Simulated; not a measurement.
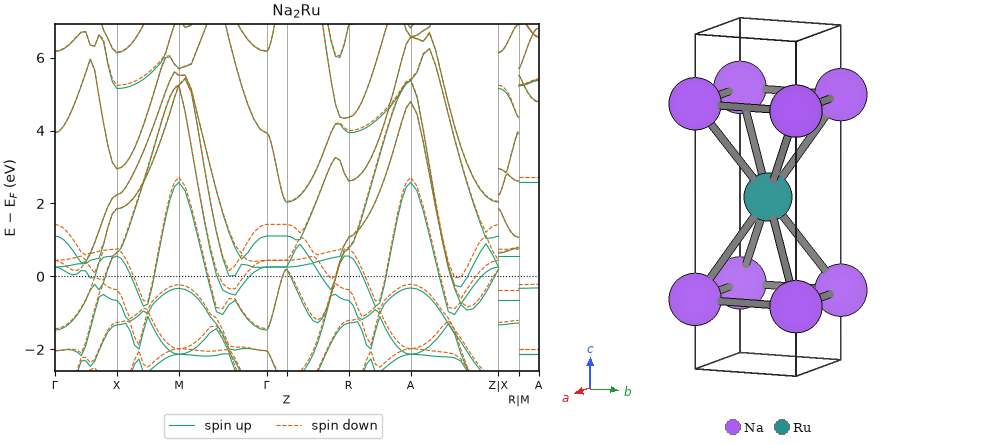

Band structure, beside the structure. Energies are counted from the Fermi level.

System: Na2Ru, space group P4/mmm (No. 123), 3 atoms in the cell.

```xyz
3
Lattice="2.7011 0.0000 0.0000 0.0000 2.7011 0.0000 0.0000 0.0000 8.3013" Properties=species:S:1:pos:R:3 pbc="T T T"
Na    0.0000    0.0000    6.5759
Na    0.0000    0.0000    1.7254
Ru    1.3505    1.3505    4.1507
```

Method: DFT PBE, scalar-relativistic, plane waves, PAW, spin-polarised, 16×16×6 k mesh, Gaussian smearing of 0.1 eV.

Q: Does this material conduct, going by its bands?

A: A metal: bands cross the Fermi level along this path.

Q: On which lines of the path do bands cross the Fermi level?

A: Bands cross the Fermi level on Γ–X, X–M, M–Γ, Γ–Z, Z–R, R–A and A–Z, and not on X–R and M–A.

Q: Which levels at R lie nearest to the Fermi level?

A: At R the nearest levels lie 0.36 eV below and 0.56 eV above the Fermi level.

The structure is an invented one, so it need not be a known or stable phase.

Time and hardware: the run behind this (3 atoms in its input, 2 SCF iterations) needed 77 s on one thread of Arm Neoverse V1, with a peak memory of 0.63 GiB. The host was shared, so the time is rough. The program was a development build.
